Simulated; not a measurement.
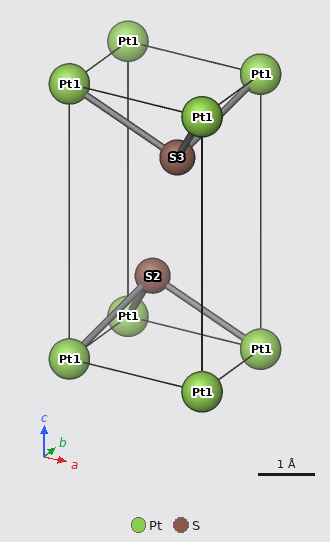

*The input geometry (ball-and-stick view of the cell of the calculation, seen slightly off an axis; atoms are numbered from 1 in the order of the input).*

Near neighbours in the crystal (not all of them lie inside the picture): Pt has 6 S at 2.39 Å; S has 3 Pt at 2.39 Å.

**Single-point calculation of PtS$_{2}$**

PtS$_{2}$ (P-3m1, 3 atoms in the cell), computed with DFT, r2SCAN, plane waves, PAW, no spin polarisation.

The structure was built on a prototype by a generator. The geometry comes from this level: r2scan-rvv10. It belongs to a series of runs on one base structure; here: drawn settings. Figures and captions count atoms from 1; the log counts them from 0 in places.

## Input file
```yaml
crystal:
  lattice:
    - [3.5526415803, 0.0, 0.0]
    - [-1.7763207902, 3.0766778591, 0.0]
    - [0.0, 0.0, 5.122711045]
  atoms:
    - { symbol: Pt, position: [0.0, 0.0, 0.0] }
    - { symbol: S, position: [0.3333333333, 0.6666666667, 0.2392599773] }
    - { symbol: S, position: [0.6666666667, 0.3333333333, 0.7607400227] }
kpoints:
  mp_grid: { grid: [6, 6, 4] }
hamiltonian:
  xc: r2scan
scf:
  occupations: { method: fixed }
output:
  optics:
    e_range: [0.5, 20]
    de: 0.05
    sigma: 0.15
    scissors: 0.3
    scheme: fermi_dirac
    bands: scf
  write_density: true
  write_potential: true
  elf: true
  volumetric_format: npy
```

Command:
```bash
dft run input.yaml --threads 4 --pin off --max-ram 3686MiB --backend cpu --events-out ev --progress --plain --runs-dir out
```

## The program's output
```
Engine: dft, aarch64-unknown-linux-gnu
Pseudopotentials: kind: paw
Pseudopotential: Pt, paw, valence charge 18, recommended cutoff 500 eV (meta_gga), Pt.paw
Pseudopotential: S, paw, valence charge 6, recommended cutoff 500 eV (meta_gga), S.paw
Functional definition: r2SCAN
  parameter k0 = 0.174
  parameter k1 = 0.065
  parameter a1 = 4.9479
  exchange = r2scan_x(k0 = k0, k1 = k1, a1 = a1)
  correlation = r2scan_c
Crystal: 3 atoms, lattice volume = 55.993 Å³
Basis set: ecut = 500 eV, 1459 PW (Γ), exchange–correlation on 108×108×160 points (64 copies of the dense FFT grid, shifted against one another)
Bands: 19, of which v1, the nominal top of the filled ones, is band 15 counted from 1 (14 counted from 0)
Symmetry: 12 space group operations
Space group: P-3m1 (ITA 164), of the structure as read, at distance tolerance 3.8e-5 Å
k-points: 24 of 144
Non-local potential: Pt, projectors of the file, l = 0: 3, l = 1: 2, l = 2: 2, l = 3: 1
Non-local potential: S, projectors of the file, l = 0: 2, l = 1: 2, l = 2: 2
PAW form: soft (Blöchl's): semilocal exchange-correlation on the pseudo side does not see the compensation charge
PAW frozen core: Pt, regenerated for the run's functional (the file was generated under x = pbe(κ = 0.804, μ = 0.2195149727645171), c = pbe(β = 0.06672455060314922))
PAW frozen core: S, regenerated for the run's functional (the file was generated under x = pbe(κ = 0.804, μ = 0.2195149727645171), c = pbe(β = 0.06672455060314922))
PAW one-centre angular grid: Pt, 590 points (default); XC on 160 Gauss nodes
PAW one-centre angular grid: S, 302 points (default); XC on 160 Gauss nodes
Initial density: superposition of atomic densities (neutral atoms: chi_scale 0, normalization atom), corrected by the library's trained network
Initial wavefunctions: pseudopotential atomic-orbital guess
Functional: x = r2scan, c = r2scan; τ floored in thin density (d = 2e-4 eV/Å³)
SCF iter   1: F=—  HF=-14349.711039 eV  |F-HF|=—  |Δ(HF+E_count)|=         —  Δρ=8.68e-3  dr2=3.86e-2  dr2_τ=8.50e-2  ethr=1.77e-3  ⟨swp⟩=4.9  Hψ=2030  notcnv=0  defer=48
preconditioner: auto → Resta (q_TF=auto, 2.459 Å⁻¹)  ε∞=6.2  [insulator: Δε(μ)=0.888 eV  Ē_g=10.167 eV  n_scr=22 (ndim 8)  ℏωp=23.3 eV  f_vac=0.018  ε∞_Penn≈6.2]
SCF iter   2: F=—  HF=-14349.744925 eV  |F-HF|=—  |Δ(HF+E_count)|=   3.39e-2  Δρ=5.12e-3  dr2=5.40e-3  dr2_τ=2.35e-3  ethr=1.29e-4  ⟨swp⟩=2.2  Hψ=915  notcnv=0  defer=48
SCF iter   3: F=—  HF=-14349.745701 eV  |F-HF|=—  |Δ(HF+E_count)|=   7.76e-4  Δρ=2.83e-3  dr2=1.48e-3  dr2_τ=1.02e-4  ethr=1.80e-5  ⟨swp⟩=2.0  Hψ=504  notcnv=0  defer=48
SCF iter   4: F=—  HF=-14349.746166 eV  |F-HF|=—  |Δ(HF+E_count)|=   4.66e-4  Δρ=2.68e-4  dr2=2.50e-5  dr2_τ=2.29e-6  ethr=4.93e-6  ⟨swp⟩=3.0  Hψ=768  notcnv=0  defer=48
SCF iter   5: F=—  HF=-14349.746173 eV  |F-HF|=—  |Δ(HF+E_count)|=   6.84e-6  Δρ=6.04e-5  dr2=2.26e-6  dr2_τ=2.29e-7  ethr=8.35e-8  ⟨swp⟩=2.7  Hψ=852  notcnv=0  defer=1
SCF iter   6: F=—  HF=-14349.746173 eV  |F-HF|=—  |Δ(HF+E_count)|=   4.71e-7  Δρ=1.17e-5  dr2=7.12e-8  dr2_τ=4.81e-9  ethr=7.54e-9  ⟨swp⟩=2.9  Hψ=715  notcnv=0
SCF iter   7: F=—  HF=-14349.746173 eV  |F-HF|=—  |Δ(HF+E_count)|=   5.65e-8  Δρ=2.32e-6  dr2=2.75e-9  dr2_τ=2.30e-10  ethr=2.37e-10  ⟨swp⟩=2.0  Hψ=715  notcnv=0
SCF iter   8: F=—  HF=-14349.746173 eV  |F-HF|=—  |Δ(HF+E_count)|=   1.86e-9  Δρ=4.84e-7  dr2=1.37e-10  dr2_τ=9.01e-12  ethr=9.16e-12  ⟨swp⟩=2.0  Hψ=718  notcnv=0
SCF iter   9: F=—  HF=-14349.746173 eV  |F-HF|=—  |Δ(HF+E_count)|=  7.28e-11  Δρ=9.12e-8  dr2=1.05e-11  dr2_τ=3.79e-13  ethr=1.00e-12  ⟨swp⟩=5.0  Hψ=1851  notcnv=0
SCF iter  10: F=-14349.746173 eV  HF=-14349.746173 eV  |F-HF|=5.46e-12  |Δ(HF+E_count)|=  5.46e-12  Δρ=2.46e-8  dr2=2.95e-13  dr2_τ=1.76e-14  ethr=1.00e-12  ⟨swp⟩=2.0  Hψ=819  notcnv=0
SCF 1 converged in 10 iterations: F = -14349.746173 eV  dr2 = 2.95e-13
  greatest PAW one-centre occupation: 1.000 electrons in one spin orbital (limit 2), on the Pt atom at site 0 (counted from 0), in its partial waves of l = 0
```

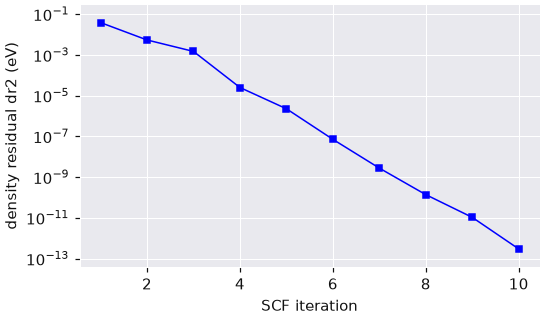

*Convergence of the self-consistent field: density residual dr2 against the SCF iteration.*

The residual falls at every step.

```
Optics k sum: 0 of 24 k-points
Optics k sum: 2 of 24 k-points
Optics k sum: 3 of 24 k-points
Optics k sum: 4 of 24 k-points
Optics k sum: 5 of 24 k-points
Optics k sum: 6 of 24 k-points
Optics k sum: 8 of 24 k-points
Optics k sum: 9 of 24 k-points
Optics k sum: 10 of 24 k-points
Optics k sum: 11 of 24 k-points
Optics k sum: 12 of 24 k-points
Optics k sum: 14 of 24 k-points
Optics k sum: 15 of 24 k-points
Optics k sum: 16 of 24 k-points
Optics k sum: 17 of 24 k-points
Optics k sum: 18 of 24 k-points
Optics k sum: 20 of 24 k-points
Optics k sum: 21 of 24 k-points
Optics k sum: 22 of 24 k-points
Optics k sum: 23 of 24 k-points
Optics k sum: 24 of 24 k-points
Optics k sum: 0 of 24 k-points
Optics k sum: 2 of 24 k-points
Optics k sum: 3 of 24 k-points
Optics k sum: 4 of 24 k-points
Optics k sum: 5 of 24 k-points
Optics k sum: 6 of 24 k-points
Optics k sum: 8 of 24 k-points
Optics k sum: 9 of 24 k-points
Optics k sum: 10 of 24 k-points
Optics k sum: 11 of 24 k-points
Optics k sum: 12 of 24 k-points
Optics k sum: 14 of 24 k-points
Optics k sum: 15 of 24 k-points
Optics k sum: 16 of 24 k-points
Optics k sum: 17 of 24 k-points
Optics k sum: 18 of 24 k-points
Optics k sum: 20 of 24 k-points
Optics k sum: 21 of 24 k-points
Optics k sum: 22 of 24 k-points
Optics k sum: 23 of 24 k-points
Optics k sum: 24 of 24 k-points
SCF converged after 10 iterations
Free energy (F): -14349.746173 eV
Harris-Foulkes:  -14349.746173 eV  (|F-HF|=5.46e-12)
Internal energy: -14349.746173 eV  (E = F + TS)
E sigma→0 (E₀):  -14349.746173 eV
Fermi energy:    10.358730 eV
--- Per-component energies (eV) ---
  E_band       = -351.114469
  E_kinetic    = 849.654447
  E_local      = -3113.584551  (includes V_loc(G=0)·N_el)
  E_nonlocal   = 256.733364
  E_hartree    = 1229.483331
  E_xc         = -433.495423
  E_vxc        = -526.541113  (∫ρ·V_xc dr)
  E_paw        = -10697.902055  (= ΣΔE_a)
  E_vpaw       = -306.781750  (= ΣTr[D̂ρ^β])
  E_aug_tail   = 0.000159  (compensation charges beyond the density's cutoff)
  E_vtau       = 30.438326  (kinetic-family band-sum trace: ∫τ·v_τ [+ j·A + Jᵃ·Aᵃ] dr)
  E_ewald      = -2440.184416
  E_core_change = -0.451028  (= ΣΔE_core)
  E_smearing   = -0.000000  (= −TS)
  E_closure    = -0.000000  (closes the sum)
  Σ components = -14349.746173   (vs F -14349.746173, Δ=0.00e0)
--- Band table (eV; the first three rows and the last of 24) ---
  k-point 0: bands = ["-91.1524", "-44.7599", "-44.7599", "-44.6628", "-5.4165", "-2.4936", "3.3213", "3.6553", "3.6553", "6.4414", "6.4414", "8.2775", "9.2772", "9.2772", "10.3587", "12.6584", "12.6584", "15.5655", "16.4068"]
  k-point 1: bands = ["-91.1524", "-44.7599", "-44.7599", "-44.6628", "-5.2564", "-2.8759", "3.6683", "3.6683", "3.9347", "6.4302", "6.4302", "8.1135", "9.1552", "9.1552", "9.7347", "12.9204", "12.9204", "15.8773", "17.2485"]
  k-point 2: bands = ["-91.1524", "-44.7599", "-44.7599", "-44.6629", "-5.0477", "-3.2795", "3.6814", "3.6814", "4.6687", "6.4196", "6.4196", "7.7204", "9.0420", "9.0420", "9.2627", "13.1924", "13.1924", "16.3812", "17.9883"]
  k-point 23: bands = ["-91.1518", "-44.7765", "-44.7765", "-44.6593", "-3.2240", "-3.2240", "3.9520", "3.9520", "4.0639", "5.9880", "5.9880", "6.6162", "6.8525", "8.3823", "8.3823", "12.6373", "12.6373", "17.8081", "18.7885"]
```

## File v_z.tsv
```
# z_ang	v_es[eV]	v_tot[eV]
# format = dft-planar-average/11
# xc	r2scan
# density_cutoff_ev	2000
# datasets	Pt=:simpson_from_first_knot:soft:shift=0	S=:simpson_from_first_knot:soft:shift=0
# lattice	3.552641580	0.000000000	0.000000000
# lattice	-1.776320790	3.076677859	0.000000000
# lattice	0.000000000	0.000000000	5.122711045
# sites	3
# site	78	0.000000000	0.000000000	0.000000000
# site	16	-0.000000000	2.051118573	1.225659728
# site	16	1.776320790	1.025559286	3.897051317
0.000000	-4.062674e0	-1.923260e1
0.128068	-3.770558e0	-1.890686e1
0.256136	-2.932123e0	-1.795579e1
0.384203	-1.747581e0	-1.654329e1
0.512271	-5.310244e-1	-1.498420e1
0.640339	5.839038e-1	-1.346869e1
0.768407	1.629375e0	-1.201783e1
0.896474	2.555861e0	-1.070628e1
1.024542	3.239125e0	-9.691741e0
1.152610	3.766072e0	-8.808331e0
1.280678	4.310535e0	-7.813017e0
1.408746	4.979389e0	-6.560137e0
1.536813	5.923995e0	-4.949201e0
1.664881	7.311810e0	-2.936379e0
1.792949	9.146629e0	-4.125096e-1
1.921017	1.110180e1	2.252705e0
2.049084	1.272263e1	4.572104e0
2.177152	1.379264e1	6.337252e0
2.305220	1.442542e1	7.583990e0
2.433288	1.477068e1	8.357137e0
2.561356	1.487944e1	8.601093e0
2.689423	1.477068e1	8.357137e0
2.817491	1.442542e1	7.583990e0
2.945559	1.379264e1	6.337252e0
3.073627	1.272263e1	4.572104e0
3.201694	1.110180e1	2.252705e0
3.329762	9.146629e0	-4.125096e-1
3.457830	7.311810e0	-2.936379e0
3.585898	5.923995e0	-4.949201e0
3.713966	4.979389e0	-6.560137e0
3.842033	4.310535e0	-7.813017e0
3.970101	3.766072e0	-8.808331e0
4.098169	3.239125e0	-9.691741e0
4.226237	2.555861e0	-1.070628e1
4.354304	1.629375e0	-1.201783e1
4.482372	5.839038e-1	-1.346869e1
4.610440	-5.310244e-1	-1.498420e1
4.738508	-1.747581e0	-1.654329e1
4.866575	-2.932123e0	-1.795579e1
4.994643	-3.770558e0	-1.890686e1
```

## File optics_head.txt
```
# E[eV]	eps2_xx	eps2_yy	eps2_zz	eps2_xy	eps2_xz	eps2_yz	eps1_xx	eps1_yy	eps1_zz	eps1_xy	eps1_xz	eps1_yz	loss_summed_bands_xx	loss_summed_bands_yy	loss_summed_bands_zz
# format = dft-optics/6
# eps_inf(xx yy zz) = 15.602210 15.602210 10.883896
# eps_inf_bands = summed_by_request
# eps_inf_summed_bands(xx yy zz) = 15.602210 15.602210 10.883896
# k_sum = mesh_cells
# eps2_relative_error = 0.0037
# eps_inf_relative_error = 0.0037
# f_sum_n_eff(xx yy zz) = 11.803095 11.803095 9.561189 of n_electrons = 30.000000
# f_sum_n_eff_momentum_only(xx yy zz) = 10.299403 10.299403 8.058681
# loss_f_sum_n_eff(xx yy zz) = 12.478750 12.478750 10.042119
# perfect_screening_sum(xx yy zz) = 0.935907 0.935907 0.908121
# perfect_screening_sum_on_rows(xx yy zz) = 0.407446 0.407446 0.908121
# the maxima of the summed bands' own loss function (the loss_summed_bands columns) are measured between the rows too: peak_sampling_summed_bands says what part of their heights the rows count for, and missed_extrema_summed_bands lists those of which they count for under four fifths, the half width
# peak_sampling_summed_bands_xx(least_part_sampled least_sampled_at_ev n_extrema n_missed) = 2.541362e-2 18.573250728078815 7 1
# missed_extrema_summed_bands_xx_0(kind at_ev height curvature_half_width_ev lorentzian_area_ev part_sampled) = finite 18.573250728078815 1.708770e3 3.754565e-3 2.015547e1 2.541362e-2
# peak_sampling_summed_bands_yy(least_part_sampled least_sampled_at_ev n_extrema n_missed) = 2.541362e-2 18.573250728078815 7 1
# missed_extrema_summed_bands_yy_0(kind at_ev height curvature_half_width_ev lorentzian_area_ev part_sampled) = finite 18.573250728078815 1.708770e3 3.754565e-3 2.015547e1 2.541362e-2
# peak_sampling_summed_bands_zz(least_part_sampled least_sampled_at_ev n_extrema n_missed) = 9.989245e-1 17.29331289980036 7 0
# n_bands = 19
# the loss_summed_bands columns' heights are not shown to be converged in n_bands (the SCF's count)
# valid_up_to_ev = 4.848097
# loss_band_truncation_warned_of = loss_summed_bands_xx loss_summed_bands_yy loss_summed_bands_zz
# least_direct_gap_ev = 1.602037e0 at k(fractional) = 0.000000 0.166667 0.250000, k_point = 4, channel = 0, bands = 14 15 (counted from 0)
# evaluated_top_ev = 113.700000
# all_electron_strengths = true
```

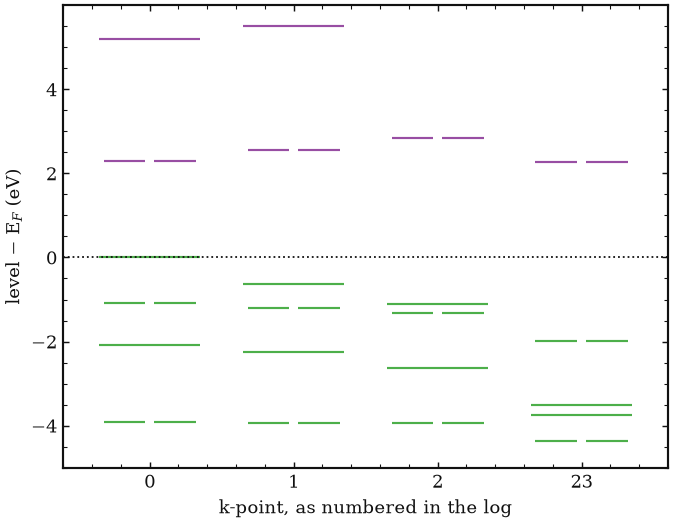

*Kohn–Sham levels near the Fermi level (dotted) at the few k-points that the log prints; levels within 0.02 eV of each other stand side by side.*

Among these points the highest filled and lowest empty levels are 2.28 eV apart; the gap on the full mesh, 0.99 eV, has an edge at a point that isn't printed.

## Summary

| quantity | value |
| --- | --- |
| outcome | converged |
| space group (tolerance 0.01 Å) | P-3m1 (164) |
| electrons treated | 30 |
| free energy | −14349.7462 eV |
| Fermi energy | 10.359 eV |
| gap on the k-point mesh | 0.99 eV |
| hardware | 4 threads of Arm Neoverse N1, 60 GiB of memory available, shared host |
| wall time | 29 s (CPU time 1.9 min) |
| peak memory | 0.73 GiB |

Settings chosen away from the usual ones: drawn settings. Spin–orbit coupling is left out, which matters for Pt.
